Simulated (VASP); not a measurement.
# From one sheet to two: 1T-TiS2 monolayer, part 5 of 7

Aim: relax 1T-TiS2 monolayer, place its levels against the vacuum, then find how two sheets stack and bind.

VASP 6.6.1; r2SCAN with rVV10, no spin polarisation; plane waves and PAW (Ti, S).

So far. Step 6 (The slab in a field, field 0.1): Energy at zero smearing: -32.67450 eV.

### 7. A rigid stacking

System of this step: bilayer of 1T-TiS2 monolayer. The cell holds 6 atoms: 2 Ti and 4 S. Its edges and angles: a = 3.403 Å, b = 3.403 Å, c = 25.742 Å, α = 90.0°, β = 90.0°, γ = 120.0°. upper sheet same orientation, shifted by (0.00, 0.00). Vacuum lies along c.

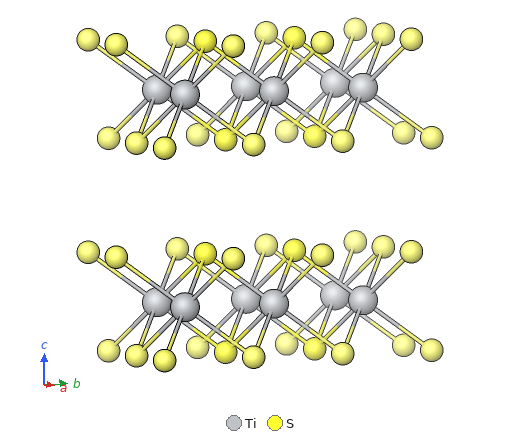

The cell of this step (titanium light grey, sulfur yellow). 1×2×1 cells are drawn. Some periodic images of atoms are drawn too.

Two rigid sheets are set at a typed distance in several high-symmetry stackings, to find where to start. The upper sheet is shifted or turned in the plane and never flipped over.

INCAR reads:

```
SYSTEM = TiS2
PREC = Normal
ENCUT = 350
EDIFF = 1E-05
NELM = 120
ISMEAR = 0
SIGMA = 0.03
LREAL = .FALSE.
ALGO = Normal
METAGGA = R2SCAN
LUSE_VDW = .TRUE.
IVDW_NL = 2
BPARAM = 11.95
CPARAM = 0.0093
LASPH = .TRUE.
NBANDS = 22
LORBIT = 11
LWAVE = .FALSE.
LCHARG = .FALSE.
KPAR = 4
IDIPOL = 3
LDIPOL = .TRUE.
DIPOL = 0.5 0.5 0.5
```

POSCAR reads:

```
TiS2
1.0
    3.4025475763      0.0000000000      0.0000000000
   -1.7012737881      2.9466926386      0.0000000000
    0.0000000000      0.0000000000     25.7424374952
Ti S
2 4
Direct
    0.0000000000      0.0000000000      0.3849911000
    0.0000000000      0.0000000000      0.6150089000
    0.3333333300      0.6666666700      0.3301940600
    0.6666666700      0.3333333300      0.4397881400
    0.3333333300      0.6666666700      0.5602118600
    0.6666666700      0.3333333300      0.6698059400
```

KPOINTS reads:

```
Automatic mesh
0
Gamma
12 12 1
0 0 0
```

Potentials, in the order of the species: Ti and S (PBE family, release 64).

Launch:

```console
$ mpirun -np 4 vasp_std
```

Log:

```text
[banner, memory and clock lines left out]
running    4 mpi-ranks, on    1 nodes
 distrk:  each k-point on    1 cores,    4 groups
 distr:  one band on    1 cores,    1 groups

 POSCAR found type information on POSCAR TiS
 POSCAR found :  2 types and       6 ions
 [... a notice as in an earlier step ...]

 [... a notice as in an earlier step ...]

 LDA part: xc-table for (None), standard interpolation
 POSCAR, INCAR and KPOINTS ok, starting setup
 FFT: planning ... GRIDC
 FFT: planning ... GRID_SOFT
 FFT: planning ... GRID
 WAVECAR not read
 entering main loop
       N       E                     dE             d eps       ncg     rms          rms(c)
Total rVV10 correction in eV:      0.8621882    41.0300572
Total rVV10 correction in eV:      0.8621882    41.0300572
Total rVV10 correction in eV:      0.8621882    41.0300572
Total rVV10 correction in eV:      0.8621882    41.0300572
DAV:   1     0.218139601145E+03    0.21814E+03   -0.92137E+03   836   0.848E+02
DAV:   2    -0.352299489471E+02   -0.25337E+03   -0.24642E+03  1196   0.217E+02
DAV:   3    -0.768755737552E+02   -0.41646E+02   -0.40204E+02  1114   0.996E+01
DAV:   4    -0.783758148955E+02   -0.15002E+01   -0.14655E+01  1044   0.226E+01
DAV:   5    -0.784273286657E+02   -0.51514E-01   -0.51507E-01  1076   0.427E+00    0.257E+01
Total rVV10 correction in eV:      0.8763949    41.0316131
Total rVV10 correction in eV:      0.8763949    41.0316131
Total rVV10 correction in eV:      0.8763949    41.0316131
Total rVV10 correction in eV:      0.8763949    41.0316131
DAV:   6    -0.666203630103E+02    0.11807E+02   -0.52831E+01  1128   0.452E+01    0.144E+01
Total rVV10 correction in eV:      0.8685927    41.0337063
Total rVV10 correction in eV:      0.8685927    41.0337063
Total rVV10 correction in eV:      0.8685927    41.0337063
Total rVV10 correction in eV:      0.8685927    41.0337063
DAV:   7    -0.665445572129E+02    0.75806E-01   -0.22599E+01  1084   0.403E+01    0.110E+01
Total rVV10 correction in eV:      0.8730811    41.0311726
Total rVV10 correction in eV:      0.8730811    41.0311726
Total rVV10 correction in eV:      0.8730811    41.0311726
Total rVV10 correction in eV:      0.8730811    41.0311726
DAV:   8    -0.657579980371E+02    0.78656E+00   -0.10186E+01  1036   0.226E+01    0.428E+00
Total rVV10 correction in eV:      0.8741733    41.0317300
Total rVV10 correction in eV:      0.8741733    41.0317300
Total rVV10 correction in eV:      0.8741733    41.0317300
Total rVV10 correction in eV:      0.8741733    41.0317300
DAV:   9    -0.655609668367E+02    0.19703E+00   -0.19747E+00  1060   0.114E+01    0.124E+00
Total rVV10 correction in eV:      0.8749158    41.0313816
Total rVV10 correction in eV:      0.8749158    41.0313816
Total rVV10 correction in eV:      0.8749158    41.0313816
Total rVV10 correction in eV:      0.8749158    41.0313816
DAV:  10    -0.655455757306E+02    0.15391E-01   -0.82214E-02  1200   0.223E+00    0.913E-01
Total rVV10 correction in eV:      0.8759839    41.0313280
Total rVV10 correction in eV:      0.8759839    41.0313280
Total rVV10 correction in eV:      0.8759839    41.0313280
Total rVV10 correction in eV:      0.8759839    41.0313280
DAV:  11    -0.655452168982E+02    0.35883E-03   -0.46711E-03  1150   0.390E-01    0.689E-01
Total rVV10 correction in eV:      0.8808743    41.0310689
Total rVV10 correction in eV:      0.8808743    41.0310689
Total rVV10 correction in eV:      0.8808743    41.0310689
Total rVV10 correction in eV:      0.8808743    41.0310689
DAV:  12    -0.655474201368E+02   -0.22032E-02   -0.16621E-02  1134   0.707E-01    0.375E-01
Total rVV10 correction in eV:      0.8810570    41.0309843
Total rVV10 correction in eV:      0.8810570    41.0309843
Total rVV10 correction in eV:      0.8810570    41.0309843
Total rVV10 correction in eV:      0.8810570    41.0309843
DAV:  13    -0.655472280625E+02    0.19207E-03   -0.19045E-03  1120   0.329E-01    0.382E-01
Total rVV10 correction in eV:      0.8810568    41.0309525
Total rVV10 correction in eV:      0.8810568    41.0309525
Total rVV10 correction in eV:      0.8810568    41.0309525
Total rVV10 correction in eV:      0.8810568    41.0309525
DAV:  14    -0.655472746451E+02   -0.46583E-04   -0.10786E-04   942   0.849E-02    0.324E-01
Total rVV10 correction in eV:      0.8812972    41.0306410
Total rVV10 correction in eV:      0.8812972    41.0306410
Total rVV10 correction in eV:      0.8812972    41.0306410
Total rVV10 correction in eV:      0.8812972    41.0306410
DAV:  15    -0.655479843175E+02   -0.70967E-03   -0.10513E-03   842   0.172E-01    0.588E-02
Total rVV10 correction in eV:      0.8816141    41.0304712
Total rVV10 correction in eV:      0.8816141    41.0304712
Total rVV10 correction in eV:      0.8816141    41.0304712
Total rVV10 correction in eV:      0.8816141    41.0304712
DAV:  16    -0.655482893129E+02   -0.30500E-03   -0.27302E-04   920   0.120E-01    0.117E-01
Total rVV10 correction in eV:      0.8819294    41.0303839
Total rVV10 correction in eV:      0.8819294    41.0303839
Total rVV10 correction in eV:      0.8819294    41.0303839
Total rVV10 correction in eV:      0.8819294    41.0303839
DAV:  17    -0.655483740542E+02   -0.84741E-04   -0.48052E-05   838   0.507E-02    0.635E-02
Total rVV10 correction in eV:      0.8826673    41.0301709
Total rVV10 correction in eV:      0.8826673    41.0301709
Total rVV10 correction in eV:      0.8826673    41.0301709
Total rVV10 correction in eV:      0.8826673    41.0301709
DAV:  18    -0.655486463461E+02   -0.27229E-03   -0.19787E-04   900   0.898E-02    0.327E-02
Total rVV10 correction in eV:      0.8829397    41.0300833
Total rVV10 correction in eV:      0.8829397    41.0300833
Total rVV10 correction in eV:      0.8829397    41.0300833
Total rVV10 correction in eV:      0.8829397    41.0300833
DAV:  19    -0.655487984016E+02   -0.15206E-03   -0.49388E-05   768   0.532E-02    0.319E-02
Total rVV10 correction in eV:      0.8831031    41.0300567
Total rVV10 correction in eV:      0.8831031    41.0300567
Total rVV10 correction in eV:      0.8831031    41.0300567
Total rVV10 correction in eV:      0.8831031    41.0300567
DAV:  20    -0.655489741944E+02   -0.17579E-03   -0.52733E-05   750   0.318E-02    0.251E-02
Total rVV10 correction in eV:      0.8831163    41.0300575
Total rVV10 correction in eV:      0.8831163    41.0300575
Total rVV10 correction in eV:      0.8831163    41.0300575
Total rVV10 correction in eV:      0.8831163    41.0300575
DAV:  21    -0.655490271824E+02   -0.52988E-04   -0.23804E-05   678   0.280E-02    0.127E-02
Total rVV10 correction in eV:      0.8831276    41.0300626
Total rVV10 correction in eV:      0.8831276    41.0300626
Total rVV10 correction in eV:      0.8831276    41.0300626
Total rVV10 correction in eV:      0.8831276    41.0300626
DAV:  22    -0.655490433926E+02   -0.16210E-04   -0.27172E-06   436   0.141E-02    0.550E-03
Total rVV10 correction in eV:      0.8831027    41.0300668
Total rVV10 correction in eV:      0.8831027    41.0300668
Total rVV10 correction in eV:      0.8831027    41.0300668
Total rVV10 correction in eV:      0.8831027    41.0300668
DAV:  23    -0.655490609942E+02   -0.17602E-04   -0.14010E-06   418   0.967E-03    0.377E-03
Total rVV10 correction in eV:      0.8830781    41.0300920
Total rVV10 correction in eV:      0.8830781    41.0300920
Total rVV10 correction in eV:      0.8830781    41.0300920
Total rVV10 correction in eV:      0.8830781    41.0300920
DAV:  24    -0.655490770418E+02   -0.16048E-04   -0.22526E-06   462   0.123E-02    0.721E-03
Total rVV10 correction in eV:      0.8830813    41.0300897
Total rVV10 correction in eV:      0.8830813    41.0300897
Total rVV10 correction in eV:      0.8830813    41.0300897
Total rVV10 correction in eV:      0.8830813    41.0300897
DAV:  25    -0.655490868049E+02   -0.97632E-05   -0.13332E-06   418   0.813E-03
Total rVV10 correction in eV:      0.8830684    41.0300683
Total rVV10 correction in eV:      0.8830684    41.0300683
Total rVV10 correction in eV:      0.8830684    41.0300683
Total rVV10 correction in eV:      0.8830684    41.0300683
Total rVV10 correction in eV:      0.8830729    41.0300847
Total rVV10 correction in eV:      0.8830729    41.0300847
Total rVV10 correction in eV:      0.8830729    41.0300847
Total rVV10 correction in eV:      0.8830729    41.0300847
   1 F= -.65549087E+02 E0= -.65549081E+02  d E =-.123053E-04
```

Elapsed: 2.6 min, on 4 MPI ranks of AMD EPYC 7R43, shared host; peak memory 1.2 GiB.

Parts of OUTCAR (step 7):

```text
   k-points           NKPTS =     19   k-points in BZ     NKDIM =     19   number of bands    NBANDS=     22

   ENCUT  =  350.0 eV  25.72 Ry    5.07 a.u.   5.19  5.19 39.27*2*pi/ulx,y,z

   NELECT =      32.0000    total number of electrons

 E-fermi :  -1.6365

 k-point     1 :       0.0000    0.0000    0.0000
  band No.  band energies     occupation
    ...
     12      -2.6378      2.00000
     13      -1.7466      2.00000
     14      -1.7466      2.00000
     15      -1.6939      1.99321
     16      -1.6939      1.99320
     17      -1.1881      0.00000
     18      -1.1881      0.00000
     19      -1.1836      0.00000
     20      -1.1836      0.00000
     21      -0.5437      0.00000
    ...

  Total       -0.0836243     -0.0836243     -0.3124025     -0.0000000     -0.0000000      0.0000000
  in kB       -0.5191038     -0.5191038     -1.9392617     -0.0000000     -0.0000000      0.0000000
  external PRESSURE =      -0.9924897 kB  Pullay stress =       0.0000000 kB

 POSITION                                       TOTAL-FORCE (eV/Angst)
 -----------------------------------------------------------------------------------
      0.00000      0.00000      9.91061         0.000000      0.000000      0.031567
      0.00000      0.00000     15.83183         0.000000     -0.000000     -0.031567
     -0.00000      1.96446      8.50000         0.000000     -0.000000      0.001304
      1.70127      0.98223     11.32122         0.000000     -0.000000      0.022681
     -0.00000      1.96446     14.42122        -0.000000      0.000000     -0.022681
      1.70127      0.98223     17.24244        -0.000000      0.000000     -0.001304
 -----------------------------------------------------------------------------------
    total drift:                                0.000000     -0.000000     -0.000000

  FREE ENERGIE OF THE ION-ELECTRON SYSTEM (eV)
  ---------------------------------------------------
  free  energy   TOTEN  =       -65.5490868049 eV

  energy  without entropy=      -65.5490744997  energy(sigma->0) =      -65.54908065

 vacuum level on the upper side and lower side of the slab         4.133         4.133

[... 3 parts as in an earlier step ...]

[... 13 further parts left out ...]
```

Numbers from this step:

```
electronic steps               : 25
electrons                      : 32
free energy (TOTEN)            : -65.5491 eV
Fermi energy                   : -1.637 eV
dipole moment                  : 0, 0, 0 e·Å
gap on the k-mesh              : 0.1176 eV
least direct gap on the k-mesh : 0.5058 eV
```

Energy at zero smearing: -65.54908 eV.

### 8. A rigid stacking

INCAR is that of step 7.

POSCAR reads:

```
TiS2
1.0
    3.4025475763      0.0000000000      0.0000000000
   -1.7012737881      2.9466926386      0.0000000000
    0.0000000000      0.0000000000     25.7424374952
Ti S
2 4
Direct
    0.0000000000      0.0000000000      0.3849911000
    0.3333333300      0.6666666700      0.6150089000
    0.3333333300      0.6666666700      0.3301940600
    0.6666666700      0.3333333300      0.4397881400
    0.6666666700      0.3333333300      0.5602118600
    0.0000000000      1.0000000000      0.6698059400
```

KPOINTS is that of step 7.

Launch:

```console
$ mpirun -np 4 vasp_std
```

Log:

```text
[... set-up lines as in an earlier step ...]
 entering main loop
       N       E                     dE             d eps       ncg     rms          rms(c)
Total rVV10 correction in eV:      0.8629821    41.0300622
Total rVV10 correction in eV:      0.8629821    41.0300622
Total rVV10 correction in eV:      0.8629821    41.0300622
Total rVV10 correction in eV:      0.8629821    41.0300622
DAV:   1     0.220775411553E+03    0.22078E+03   -0.91926E+03   836   0.849E+02
DAV:   2    -0.343092420003E+02   -0.25508E+03   -0.24777E+03  1210   0.220E+02
DAV:   3    -0.769174890004E+02   -0.42608E+02   -0.41273E+02  1126   0.101E+02
DAV:   4    -0.782890277523E+02   -0.13715E+01   -0.13672E+01  1050   0.214E+01
DAV:   5    -0.783320518093E+02   -0.43024E-01   -0.43020E-01  1132   0.399E+00    0.258E+01
Total rVV10 correction in eV:      0.8781918    41.0314632
Total rVV10 correction in eV:      0.8781918    41.0314632
Total rVV10 correction in eV:      0.8781918    41.0314632
Total rVV10 correction in eV:      0.8781918    41.0314632
[...]
Total rVV10 correction in eV:      0.8868008    41.0300650
DAV:  18    -0.654353184121E+02   -0.43267E-04   -0.52495E-06   462   0.203E-02    0.127E-02
Total rVV10 correction in eV:      0.8868368    41.0300696
Total rVV10 correction in eV:      0.8868368    41.0300696
Total rVV10 correction in eV:      0.8868368    41.0300696
Total rVV10 correction in eV:      0.8868368    41.0300696
DAV:  19    -0.654354986264E+02   -0.18021E-03   -0.79224E-05   778   0.430E-02    0.146E-02
Total rVV10 correction in eV:      0.8868383    41.0300700
Total rVV10 correction in eV:      0.8868383    41.0300700
Total rVV10 correction in eV:      0.8868383    41.0300700
Total rVV10 correction in eV:      0.8868383    41.0300700
DAV:  20    -0.654354972269E+02    0.13995E-05   -0.30707E-06   498   0.132E-02
Total rVV10 correction in eV:      0.8867551    41.0300998
Total rVV10 correction in eV:      0.8867551    41.0300998
Total rVV10 correction in eV:      0.8867551    41.0300998
Total rVV10 correction in eV:      0.8867551    41.0300998
Total rVV10 correction in eV:      0.8868362    41.0300697
Total rVV10 correction in eV:      0.8868362    41.0300697
Total rVV10 correction in eV:      0.8868362    41.0300697
Total rVV10 correction in eV:      0.8868362    41.0300697
   1 F= -.65435497E+02 E0= -.65435447E+02  d E =-.100423E-03
```

The job ended after 2.1 min (4 MPI ranks; peak memory 1.2 GiB; 6.7 min of CPU time).

OUTCAR, selected parts (step 8):

```text
  Total       -0.0918254     -0.0918254      0.6420108     -0.0000000     -0.0000000     -0.0000000
  in kB       -0.5700131     -0.5700131      3.9853295     -0.0000000     -0.0000000     -0.0000000
  external PRESSURE =       0.9484344 kB  Pullay stress =       0.0000000 kB

 POSITION                                       TOTAL-FORCE (eV/Angst)
 -----------------------------------------------------------------------------------
      0.00000      0.00000      9.91061        -0.000000      0.000000      0.050845
     -0.00000      1.96446     15.83183         0.000000     -0.000000     -0.050845
     -0.00000      1.96446      8.50000         0.000000     -0.000000     -0.011148
      1.70127      0.98223     11.32122        -0.000000     -0.000000     -0.292109
      1.70127      0.98223     14.42122         0.000000      0.000000      0.292109
      0.00000      0.00000     17.24244        -0.000000      0.000000      0.011148
 -----------------------------------------------------------------------------------
    total drift:                                0.000004      0.000005      0.001508

  FREE ENERGIE OF THE ION-ELECTRON SYSTEM (eV)
  ---------------------------------------------------
  free  energy   TOTEN  =       -65.4354972269 eV

  energy  without entropy=      -65.4353968035  energy(sigma->0) =      -65.43544702

[... 2 parts as in an earlier step ...]

[... 1 further part left out ...]
[key lines of the parts left out:]
E-fermi :  -1.6388
```

Energy at zero smearing: -65.43545 eV.

### 9. A rigid stacking

INCAR is that of step 8.

POSCAR reads:

```
TiS2
1.0
    3.4025475763      0.0000000000      0.0000000000
   -1.7012737881      2.9466926386      0.0000000000
    0.0000000000      0.0000000000     25.7424374952
Ti S
2 4
Direct
    0.0000000000      0.0000000000      0.3849911000
    0.6666666700      0.3333333300      0.6150089000
    0.3333333300      0.6666666700      0.3301940600
    0.6666666700      0.3333333300      0.4397881400
    1.0000000000      0.0000000000      0.5602118600
    0.3333333300      0.6666666700      0.6698059400
```

KPOINTS is that of step 8.

Launch:

```console
$ mpirun -np 4 vasp_std
```

Log:

```text
[... set-up lines as in an earlier step ...]
 entering main loop
       N       E                     dE             d eps       ncg     rms          rms(c)
Total rVV10 correction in eV:      0.8623245    41.0300624
Total rVV10 correction in eV:      0.8623245    41.0300624
Total rVV10 correction in eV:      0.8623245    41.0300624
Total rVV10 correction in eV:      0.8623245    41.0300624
DAV:   1     0.220332935153E+03    0.22033E+03   -0.91969E+03   836   0.849E+02
DAV:   2    -0.344593368740E+02   -0.25479E+03   -0.24763E+03  1206   0.219E+02
DAV:   3    -0.770830314327E+02   -0.42624E+02   -0.41939E+02  1108   0.101E+02
DAV:   4    -0.783748486990E+02   -0.12918E+01   -0.12600E+01  1042   0.210E+01
DAV:   5    -0.784159384415E+02   -0.41090E-01   -0.41060E-01  1110   0.391E+00    0.257E+01
Total rVV10 correction in eV:      0.8767130    41.0315274
Total rVV10 correction in eV:      0.8767130    41.0315274
Total rVV10 correction in eV:      0.8767130    41.0315274
Total rVV10 correction in eV:      0.8767130    41.0315274
[...]
Total rVV10 correction in eV:      0.8839622    41.0300733
DAV:  22    -0.655241553249E+02   -0.29797E-04   -0.86040E-06   530   0.196E-02    0.806E-03
Total rVV10 correction in eV:      0.8839440    41.0300857
Total rVV10 correction in eV:      0.8839440    41.0300857
Total rVV10 correction in eV:      0.8839440    41.0300857
Total rVV10 correction in eV:      0.8839440    41.0300857
DAV:  23    -0.655241752141E+02   -0.19889E-04   -0.38290E-06   436   0.133E-02    0.132E-02
Total rVV10 correction in eV:      0.8839157    41.0300976
Total rVV10 correction in eV:      0.8839157    41.0300976
Total rVV10 correction in eV:      0.8839157    41.0300976
Total rVV10 correction in eV:      0.8839157    41.0300976
DAV:  24    -0.655241851593E+02   -0.99452E-05   -0.11497E-06   418   0.877E-03
Total rVV10 correction in eV:      0.8838898    41.0301032
Total rVV10 correction in eV:      0.8838898    41.0301032
Total rVV10 correction in eV:      0.8838898    41.0301032
Total rVV10 correction in eV:      0.8838898    41.0301032
Total rVV10 correction in eV:      0.8839048    41.0301022
Total rVV10 correction in eV:      0.8839048    41.0301022
Total rVV10 correction in eV:      0.8839048    41.0301022
Total rVV10 correction in eV:      0.8839048    41.0301022
   1 F= -.65524185E+02 E0= -.65524143E+02  d E =-.838411E-04
```

Run time: 2.5 min. Hardware: 4 MPI ranks; peak memory 1.2 GiB.

From OUTCAR (step 9):

```text
  Total       -0.0570613     -0.0570613     -0.0334060     -0.0000000      0.0000000      0.0000000
  in kB       -0.3542121     -0.3542121     -0.2073701     -0.0000000      0.0000000      0.0000000
  external PRESSURE =      -0.3052648 kB  Pullay stress =       0.0000000 kB

 POSITION                                       TOTAL-FORCE (eV/Angst)
 -----------------------------------------------------------------------------------
      0.00000      0.00000      9.91061         0.000000     -0.000000      0.001485
      1.70127      0.98223     15.83183         0.000000      0.000000     -0.001485
     -0.00000      1.96446      8.50000        -0.000000      0.000000      0.006939
      1.70127      0.98223     11.32122         0.000000     -0.000000     -0.025503
      0.00000      0.00000     14.42122        -0.000000      0.000000      0.025503
     -0.00000      1.96446     17.24244         0.000000     -0.000000     -0.006939
 -----------------------------------------------------------------------------------
    total drift:                                0.000026     -0.000006      0.000340

  FREE ENERGIE OF THE ION-ELECTRON SYSTEM (eV)
  ---------------------------------------------------
  free  energy   TOTEN  =       -65.5241851593 eV

  energy  without entropy=      -65.5241013182  energy(sigma->0) =      -65.52414324

[... 2 parts as in an earlier step ...]

[... 1 further part left out ...]
[key lines of the parts left out:]
E-fermi :  -1.6450
```

Energy at zero smearing: -65.52414 eV.

(Continued in part 6 of 7.)

[Lines on the potential files, build, host, timing and source positions are cut from VASP's logs without a mark.]

[Logs are printed without paths, hosts, clocks, repeated set-up lines and the standing remarks that a program may print on its own settings, such as how far it seeks lower states.]

[Hosts, paths, dates, database ids (printed as entryN), source tags and the programs' standing remarks are cut or masked in the printed files.]

[Runs that stopped without an error message from VASP are left out.]

[In band tables of VASP the shares of atoms and orbitals are scaled to a sum of 1 inside the atoms' spheres.]
